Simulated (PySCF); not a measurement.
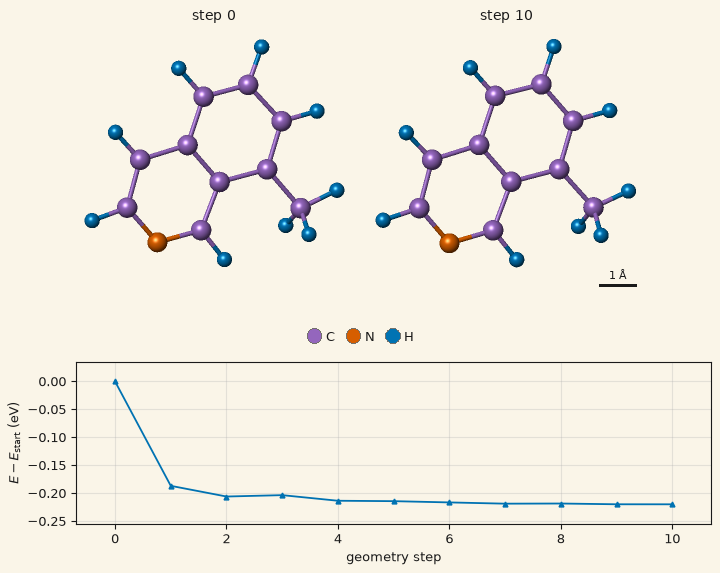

First and last geometry of a relaxation of C10H9N, with the history of the run. A ball-and-stick model, seen at a tilt.

The start comes from GFN2-xTB. Its atoms were then displaced at random by about 0.01 Å.

Computed with PBE0-D3(BJ)/def2-SVP geometry optimisation, gas phase (PySCF). 

> What do the curves and the structures tell?

It converged. Over 10 geometry steps the energy falls by 0.220 eV. A C atom moves most after the best rigid fit: 0.038 Å. By element the largest moves are C 0.038 Å, H 0.037 Å, N 0.028 Å. Near-neighbour distances that change, for instance: C–H 1.145 → 1.098 Å, C–C 1.331 → 1.373 Å, C–H 1.068 → 1.102 Å, C–C 1.441 → 1.414 Å. Among the angles between lasting bonds that change: H–C–H 110.9° → 107.0°, C–C–H 116.1° → 119.2°, C–C–H 108.2° → 110.8°.

```json
{"step": "0", "E − E(0), eV": "0.0000"}
{"step": "1", "E − E(0), eV": "-0.1868"}
{"step": "2", "E − E(0), eV": "-0.2059"}
{"step": "3", "E − E(0), eV": "-0.2035"}
{"step": "4", "E − E(0), eV": "-0.2135"}
{"step": "5", "E − E(0), eV": "-0.2142"}
{"step": "6", "E − E(0), eV": "-0.2165"}
{"step": "7", "E − E(0), eV": "-0.2187"}
{"step": "8", "E − E(0), eV": "-0.2184"}
{"step": "9", "E − E(0), eV": "-0.2198"}
{"step": "10", "E − E(0), eV": "-0.2198"}
```

Timing: the PBE0-D3(BJ)/def2-SVP geometry optimisation behind this (20 atoms in its input) needed 2.1 min of wall time on one thread of AMD EPYC 9R45, with a peak memory of 0.88 GiB. The host was shared with other jobs, which can slow a run.
